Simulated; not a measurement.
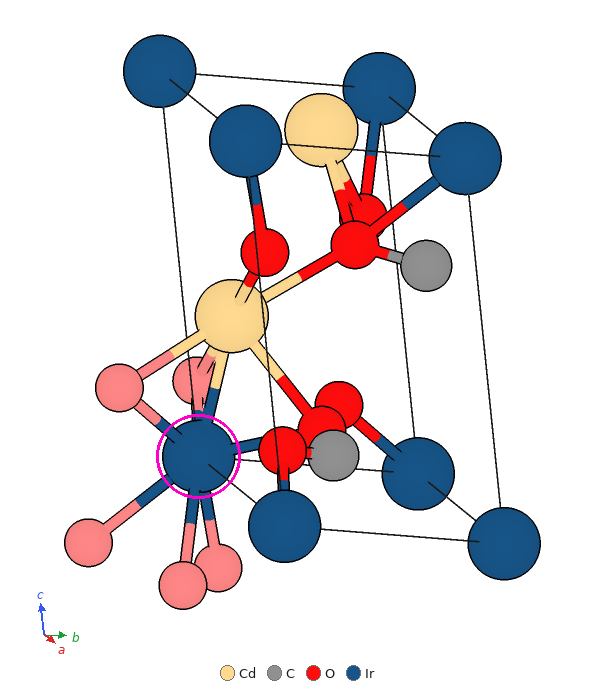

An orthographic ball-and-stick view of the structure, slightly off an axis. Atoms at the boundary of the cell (the run's own, in a reduced setting) (the box) are drawn once for each face, edge or corner they touch. The neighbours of the ringed atom that lie outside the box are added in fainter colours.

The cell is given by a = 4.91 Å, b = 5.08 Å, c = 6.22 Å, α = 92.31°, β = 111.03°, γ = 118.00°.

The bonds drawn are C–O up to 1.65 Å, Cd–Ir up to 2.62 Å, Cd–O up to 2.73 Å, Ir–O up to 2.69 Å (cut-off distances).

Count the atoms and give the formula.

Cd2IrC2O6. The cell holds 2 Cd, 1 Ir, 2 C, 6 O, counting shared atoms by their share.

Describe the environment of the O atoms.

Two Cd, one C and one Ir (about 2.1 to 2.5 Å to Cd, 1.1 to 1.5 Å to C, 1.9 to 2.4 Å to Ir).

How do the bonded atoms link up through the crystal?

The bonds build a three-dimensional framework.

The geometry is that of a known structure type with a point defect put in, with the atoms shaken, without relaxation. The program was used for an electronic-structure calculation on it.

At this level of theory the cell isn't at rest (compressed, at 39 GPa and forces up to 22.3 eV/Å), so its distances can differ from those at equilibrium, the more so the softer the solid.

The run behind this (11 atoms in its input) took 2.4 min on 2 threads of Intel Xeon Platinum 8488C (Sapphire Rapids). The command was `dft run input.yaml --threads 2 --pin off --max-ram 5120MiB --backend cpu --events-out ev --progress --plain --runs-dir out`. The host was shared, so the time is rough. The program was a development build.
